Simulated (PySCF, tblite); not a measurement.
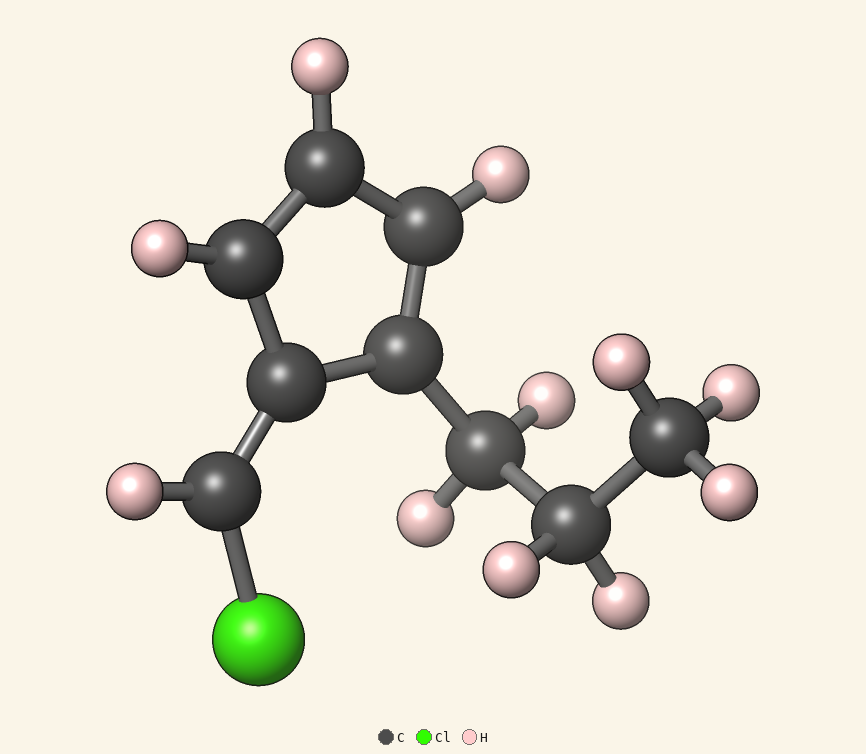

A ball-and-stick model of a molecule.

Computed geometry: GFN2-xTB optimisation. A GFN2-xTB frequency run at this geometry shows a minimum.

Which formula does it have?

C9H11Cl, 21 atoms: 9 carbon, 11 hydrogen and 1 chlorine.

Does it have rings?

Independent rings (smallest set): 1 of 5 members.

Which point group does it belong to?

C1.

More results for the same structure follow; atom numbers are the same in all pictures, views and colours differ.

**Ring current**

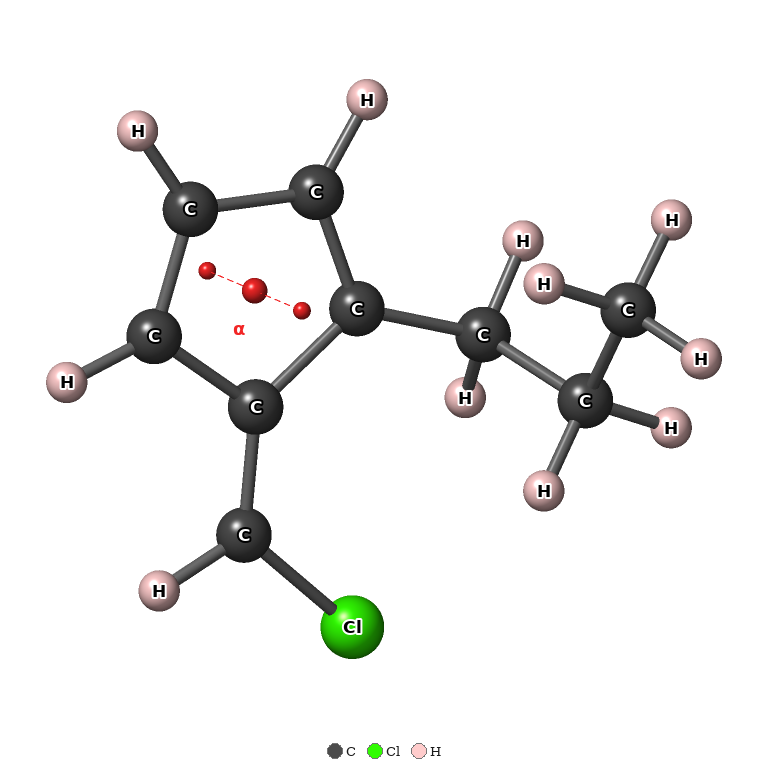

The small points mark where nucleus-independent chemical shifts (NICS) were computed: at the centre of each lettered ring and 1 Å above and below it. A GFN2-xTB frequency run at this geometry shows a minimum. Properties computed with GIAO PBE0/pcSseg-1 NMR shielding, non-relativistic, gas phase (PySCF 2.14.0).

Give NICS(0), NICS(1) and the out-of-plane component NICS(1)zz for each ring (means of the two sides).

```
ring  members  NICS(0)  NICS(1)  NICS(1)zz
   α       C5      1.0     −3.0       −1.7
```

Values in ppm.

What do the values say about the ring currents?

Ring α: weak, as in a non-aromatic ring. NICS is one index among several.

**Dipole moment**

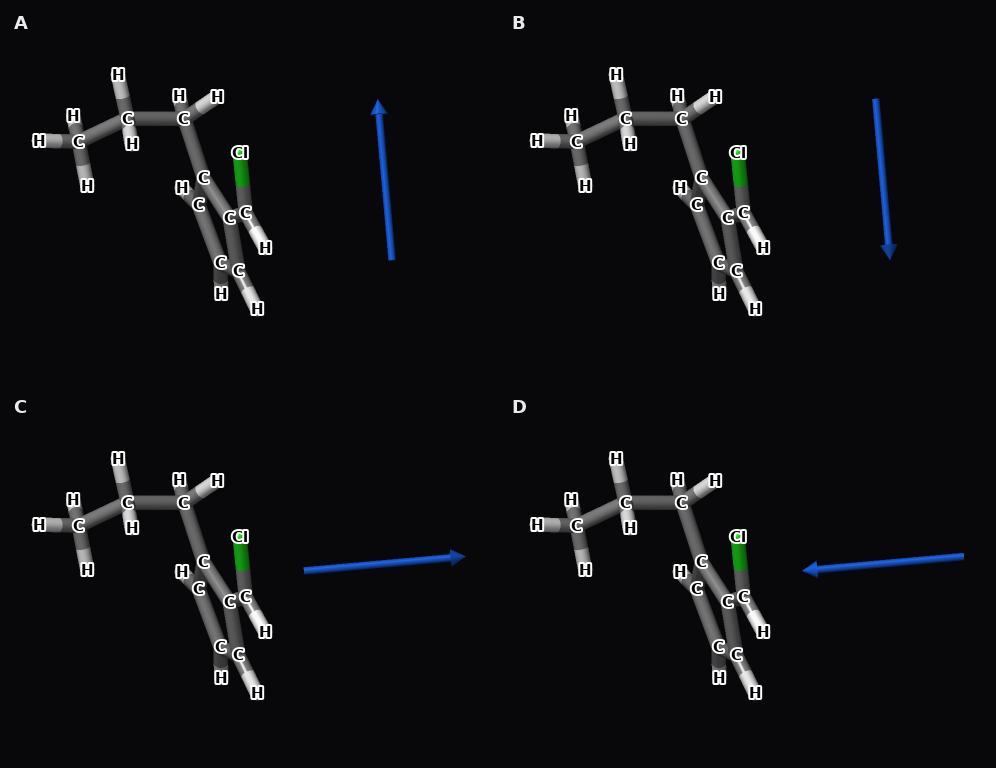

The same molecule four times, each with an arrow. A GFN2-xTB frequency run at this geometry shows a minimum. Level of theory: PBE0/pcSseg-1, gas phase (PySCF 2.14.0).

Which arrow points along the dipole moment, from the negative to the positive end?

B. The dipole moment is 0.49 D.

**NMR shielding**

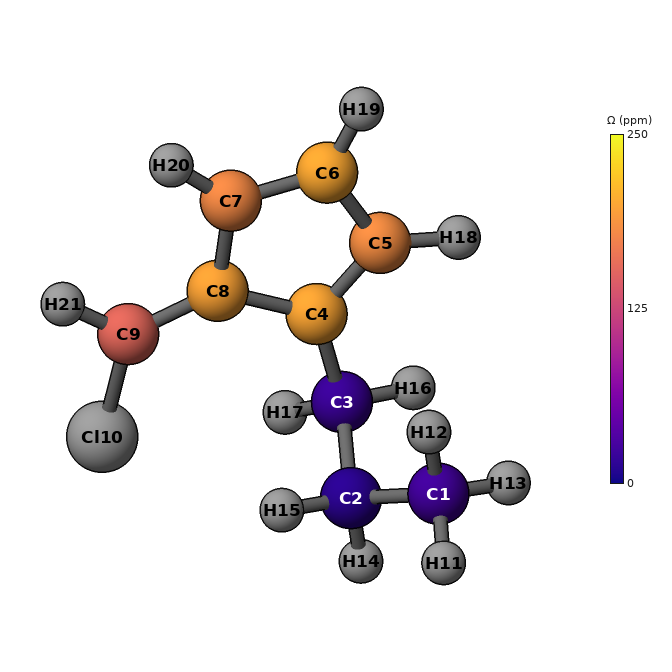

The C atoms are coloured by the span of their shielding tensor. A GFN2-xTB frequency run at this geometry shows a minimum. Method: GIAO PBE0/pcSseg-1 NMR shielding, non-relativistic, gas phase (PySCF 2.14.0). Principal shieldings σ11 ≤ σ22 ≤ σ33, span Ω = σ33 − σ11, skew κ = 3(σiso − σ22)/Ω.

Give the shielding tensors of the C atoms.

| atom | σ11 | σ22 | σ33 | σiso | Ω | κ |
| --- | --- | --- | --- | --- | --- | --- |
| C1 | 158.8 | 173.2 | 186.0 | 172.7 | 27.2 | −0.06 |
| C2 | 155.5 | 159.2 | 169.2 | 161.3 | 13.7 | 0.47 |
| C3 | 140.7 | 152.9 | 163.2 | 152.2 | 22.5 | −0.08 |
| C4 | −57.0 | 47.5 | 143.0 | 44.5 | 200.0 | −0.05 |
| C5 | −52.8 | 58.7 | 130.4 | 45.4 | 183.3 | −0.22 |
| C6 | −52.9 | 52.2 | 148.4 | 49.2 | 201.3 | −0.04 |
| C7 | −39.9 | 72.3 | 140.1 | 57.5 | 180.0 | −0.25 |
| C8 | −61.5 | 29.5 | 136.6 | 34.9 | 198.1 | 0.08 |
| C9 | −33.9 | 45.7 | 121.3 | 44.4 | 155.2 | −0.02 |

Shieldings and span in ppm.

**Charges**

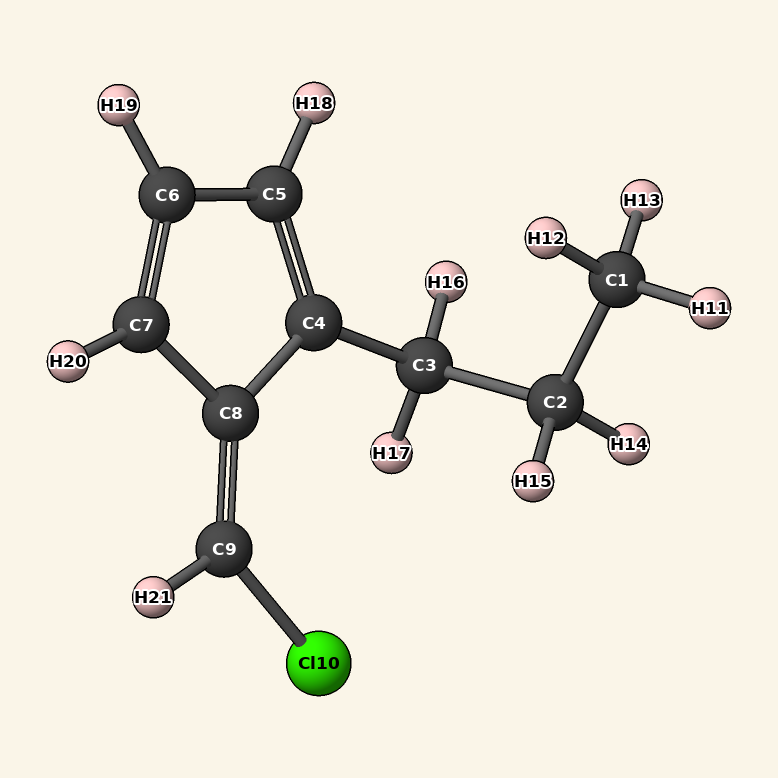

The questions are on IAO charges. A GFN2-xTB frequency run at this geometry shows a minimum. Level of theory: PBE0/pcSseg-1, gas phase (PySCF 2.14.0).

List the IAO charges.

```
atom  value (e)
  C1      −0.42
  C2      −0.24
  C3      −0.26
  C4      −0.02
  C5      −0.17
  C6      −0.16
  C7      −0.19
  C8      −0.01
  C9      −0.14
Cl10       0.02
 H11       0.14
 H12       0.14
 H13       0.13
 H14       0.13
 H15       0.13
 H16       0.14
 H17       0.14
 H18       0.15
 H19       0.16
 H20       0.15
 H21       0.18
```

Wall-clock with 21 atoms in the input: PBE0/pcSseg-1 NMR shielding in PySCF, 73 s, on one thread of Arm Neoverse V1. The hosts were shared with other jobs, which can slow a run.
